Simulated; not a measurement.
# Run report: GeSi, single-point calculation

GeSi (Pmma, 4 atoms in the cell), computed with DFT, LDA, plane waves, PAW.

The structure was built on a prototype by a generator. The run did not end well. The geometry comes from this level: r2SCAN.

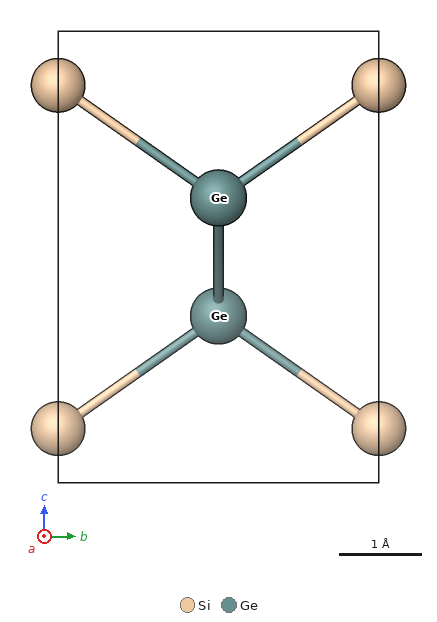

**Figure 1.** The input geometry (ball-and-stick view of the cell of the calculation, along the a axis). An atom can appear more than once, as a periodic image.

## The input
```yaml
crystal:
  lattice:
    - [3.925281352, 0.0, 0.0]
    - [0.0, 3.9305886215, 0.0]
    - [0.0, 0.0, 5.5368564576]
  atoms:
    - { symbol: Si, position: [0.75, 0.0, 0.8799877308] }
    - { symbol: Si, position: [0.25, 0.0, 0.1200122692] }
    - { symbol: Ge, position: [0.25, 0.5, 0.3693836835] }
    - { symbol: Ge, position: [0.75, 0.5, 0.6306163165] }
kpoints:
  mp_grid: { grid: [4, 4, 4] }
hamiltonian:
  xc: lda
scf:
  occupations: { method: fixed }
output:
  optics:
    e_range: [0, 20]
    de: 0.1
    sigma: 0.25
    scissors: -3.4
    scheme: fermi_dirac
    bands: { spectra_wanted_up_to: 20 }
```

Hardware: 4 threads of Arm Neoverse V1, 24 GiB of memory available, shared host.

Command:
```bash
dft run input.yaml --threads 4 --pin off --max-ram 3686MiB --backend cpu --events-out ev --progress --plain --runs-dir out
```

## The program's output
```
Engine: dft, aarch64-unknown-linux-gnu
Pseudopotentials: kind: paw
Pseudopotential: Si, paw, valence charge 4, recommended cutoff 420 eV (normal), Si.paw
Pseudopotential: Ge, paw, valence charge 14, recommended cutoff 420 eV (normal), Ge.paw
Functional definition: SPW92
  exchange = slater_x
  correlation = pw_c
Crystal: 4 atoms, lattice volume = 85.426 Å³
Basis set: ecut = 420 eV, 1691 PW (Γ)
Bands: 22, of which v1, the nominal top of the filled ones, is band 18 counted from 1 (17 counted from 0)
Symmetry: 8 space group operations
Space group: Pmma (ITA 51), of the structure as read, at distance tolerance 4.4e-5 Å
k-points: 27 of 64
Non-local potential: Si, projectors of the file, l = 0: 2, l = 1: 2, l = 2: 2
Non-local potential: Ge, projectors of the file, l = 0: 2, l = 1: 2, l = 2: 3, l = 3: 1
PAW form: soft (Blöchl's): semilocal exchange-correlation on the pseudo side does not see the compensation charge
PAW frozen core: Si, regenerated for the run's functional, and the local potential with it (the file was generated under x = pbe(κ = 0.804, μ = 0.2195149727645171), c = pbe(β = 0.06672455060314922))
PAW frozen core: Ge, regenerated for the run's functional, and the local potential with it (the file was generated under x = pbe(κ = 0.804, μ = 0.2195149727645171), c = pbe(β = 0.06672455060314922))
PAW one-centre angular grid: Si, 110 points (default); XC on 64 Gauss nodes
PAW one-centre angular grid: Ge, 590 points (default); XC on 64 Gauss nodes
Initial density: superposition of atomic densities (neutral atoms: chi_scale 0, normalization atom), corrected by the library's trained network
Initial wavefunctions: pseudopotential atomic-orbital guess
Functional: x = slater, c = lda
SCF iter   1: F=—  HF=-9648.534142 eV  |F-HF|=—  |Δ(HF+E_count)|=         —  Δρ=4.52e-3  dr2=1.65e-2  ethr=1.77e-3  ⟨swp⟩=4.1  Hψ=2441  notcnv=0  defer=53
preconditioner: auto → Resta (q_TF=auto, 2.362 Å⁻¹)  ε∞=5.0  [insulator: Δε(μ)=0.224 eV  Ē_g=8.049 eV  n_scr=20 (ndim 8)  ℏωp=16.1 eV  f_vac=0.004  ε∞_Penn≈5.0]
SCF iter   2: F=—  HF=-9648.529051 eV  |F-HF|=—  |Δ(HF+E_count)|=   5.09e-3  Δρ=2.58e-3  dr2=4.21e-3  ethr=4.57e-5  ⟨swp⟩=2.0  Hψ=859  notcnv=0  defer=54
SCF iter   3: F=—  HF=-9648.528094 eV  |F-HF|=—  |Δ(HF+E_count)|=   9.57e-4  Δρ=6.83e-4  dr2=2.41e-4  ethr=1.17e-5  ⟨swp⟩=2.0  Hψ=1136  notcnv=0  defer=54
SCF iter   4: F=—  HF=-9648.527802 eV  |F-HF|=—  |Δ(HF+E_count)|=   2.92e-4  Δρ=2.63e-4  dr2=4.35e-5  ethr=6.71e-7  ⟨swp⟩=2.0  Hψ=1080  notcnv=0  defer=54
SCF iter   5: F=—  HF=-9648.527793 eV  |F-HF|=—  |Δ(HF+E_count)|=   8.48e-6  Δρ=9.82e-5  dr2=4.63e-6  ethr=1.21e-7  ⟨swp⟩=2.0  Hψ=1034  notcnv=0  defer=13
SCF iter   6: F=—  HF=-9648.527784 eV  |F-HF|=—  |Δ(HF+E_count)|=   9.49e-6  Δρ=2.28e-5  dr2=3.83e-7  ethr=1.29e-8  ⟨swp⟩=2.1  Hψ=992  notcnv=0
SCF iter   7: F=—  HF=-9648.527785 eV  |F-HF|=—  |Δ(HF+E_count)|=   1.32e-6  Δρ=3.14e-6  dr2=8.44e-9  ethr=1.06e-9  ⟨swp⟩=2.0  Hψ=1080  notcnv=0
SCF iter   8: F=—  HF=-9648.527785 eV  |F-HF|=—  |Δ(HF+E_count)|=   1.83e-9  Δρ=1.44e-6  dr2=8.68e-10  ethr=2.35e-11  ⟨swp⟩=2.0  Hψ=1080  notcnv=0
SCF iter   9: F=—  HF=-9648.527785 eV  |F-HF|=—  |Δ(HF+E_count)|=  6.29e-10  Δρ=4.03e-7  dr2=6.99e-11  ethr=2.41e-12  ⟨swp⟩=2.0  Hψ=864  notcnv=0
SCF iter  10: F=-9648.527785 eV  HF=-9648.527785 eV  |F-HF|=1.27e-11  |Δ(HF+E_count)|=  6.55e-11  Δρ=3.35e-8  dr2=4.57e-13  ethr=1.00e-12  ⟨swp⟩=4.1  Hψ=2162  notcnv=0
SCF 1 converged in 10 iterations: F = -9648.527785 eV  dr2 = 4.57e-13
  greatest PAW one-centre occupation: 0.998 electrons in one spin orbital (limit 2), on the Ge atom at site 3 (counted from 0), in its partial waves of l = 2
```

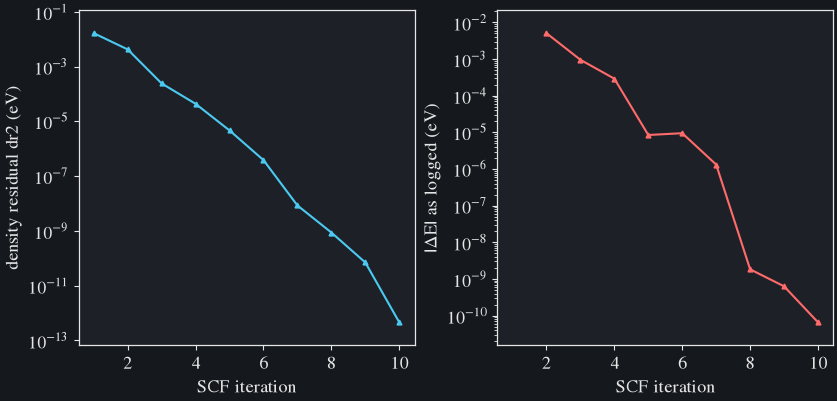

**Figure 2.** Convergence of the self-consistent field: density residual dr2 and size of the energy change against the SCF iteration. The residual falls at every step. The field converged; the run failed or was cut off later.

```
NSCF: frozen V_eff on 27 k-points
WARN: output.optics: the band pass at 69 bands failed: optics analysis refused: output.optics.scissors = -3.4 eV cannot be applied: the least direct gap is 0.474174 eV, at k = (0.000000, 0.000000, 0.000000) in fractional coordinates (k-point 0, solve channel 0, both counted from 0), and the shift would move that transition to zero photon energy or below. Give a shift above -0.474174 eV, or none. The run goes on with spectra that are summed over 22 bands without it; where that sum gives spectra that were to be completed, the notice optics_band_completion says what they give
WARN: output.optics: not made: optics analysis refused: output.optics.scissors = -3.4 eV cannot be applied: the least direct gap is 0.474174 eV, at k = (0.000000, 0.000000, 0.000000) in fractional coordinates (k-point 0, solve channel 0, both counted from 0), and the shift would move that transition to zero photon energy or below. Give a shift above -0.474174 eV, or none. The run goes on to what it still can, and will not end as completed
SCF converged after 10 iterations
Free energy (F): -9648.527785 eV
Harris-Foulkes:  -9648.527785 eV  (|F-HF|=1.27e-11)
Internal energy: -9648.527785 eV  (E = F + TS)
E sigma→0 (E₀):  -9648.527785 eV
Fermi energy:    7.256660 eV
--- Per-component energies (eV) ---
  E_band       = -315.826673
  E_kinetic    = 304.992269
  E_local      = -5664.501345  (includes V_loc(G=0)·N_el)
  E_nonlocal   = 897.838800
  E_hartree    = 2506.080241
  E_xc         = -260.008094
  E_vxc        = -224.563415  (∫ρ·V_xc dr)
  E_paw        = -4855.883294  (= ΣΔE_a)
  E_vpaw       = -641.753978  (= ΣTr[D̂ρ^β])
  E_aug_tail   = 0.000553  (compensation charges beyond the density's cutoff)
  E_ewald      = -2581.032229
  E_core_change = 3.985314  (= ΣΔE_core)
  E_smearing   = -0.000000  (= −TS)
  E_closure    = -0.000000  (closes the sum)
  Σ components = -9648.527785   (vs F -9648.527785, Δ=0.00e0)
--- Band table (eV; the first three rows and the last of 27) ---
  k-point 0: bands = ["-17.4467", "-17.3564", "-17.3496", "-17.3103", "-17.3044", "-17.2549", "-17.2060", "-17.1980", "-17.1974", "-17.1311", "-5.2034", "-1.1997", "-1.1004", "4.2173", "4.2221", "7.1248", "7.2005", "7.2567", "7.7308", "7.9484", "8.7096", "9.7182"]
  k-point 1: bands = ["-17.4465", "-17.3563", "-17.3497", "-17.3103", "-17.3042", "-17.2552", "-17.2061", "-17.1977", "-17.1974", "-17.1314", "-4.9483", "-2.8344", "0.8560", "4.4653", "4.4791", "5.4182", "6.3555", "6.4110", "7.6378", "8.5953", "9.2808", "10.2787"]
  k-point 2: bands = ["-17.4463", "-17.3562", "-17.3499", "-17.3102", "-17.3040", "-17.2554", "-17.2062", "-17.1974", "-17.1974", "-17.1317", "-4.3760", "-3.8938", "2.7136", "3.4923", "5.0056", "5.2061", "5.2488", "5.4884", "7.9083", "8.4059", "10.0842", "10.2764"]
  k-point 26: bands = ["-17.4054", "-17.4054", "-17.3224", "-17.3224", "-17.2624", "-17.2624", "-17.2189", "-17.2189", "-17.1614", "-17.1614", "-1.4411", "-1.4411", "-0.6385", "-0.6385", "3.2789", "3.2789", "3.3638", "3.3638", "11.4409", "11.4409", "11.6608", "11.6608"]
Error: optics analysis refused: output.optics.scissors = -3.4 eV cannot be applied: the least direct gap is 0.474174 eV, at k = (0.000000, 0.000000, 0.000000) in fractional coordinates (k-point 0, solve channel 0, both counted from 0), and the shift would move that transition to zero photon energy or below. Give a shift above -0.474174 eV, or none
```

## What the run reported

```json
{"quantity": "outcome", "value": "ended with an error"}
{"quantity": "space group (tolerance 0.01 Å)", "value": "Pmma (51)"}
{"quantity": "electrons treated", "value": "36"}
{"quantity": "free energy", "value": "−9648.5278 eV"}
{"quantity": "Fermi energy", "value": "7.257 eV"}
{"quantity": "gap on the k-point mesh", "value": "0.22 eV"}
{"quantity": "wall time", "value": "3.6 s (CPU time 13 s)"}
{"quantity": "peak memory", "value": "0.41 GiB"}
```

Some settings of this run were drawn to be unusual or wrong. The run ended with an error: “optics analysis refused: output.optics.scissors = -3.4 eV cannot be applied: the least direct gap is 0.474174 eV, at k = (0.000000, 0.000000, 0.000000) in fractional coordinates (k-point 0, solve channel 0, both counted from 0), and the shift would move that transition to zero photon energy or below …” Notes on the run: an analysis step after the SCF failed.
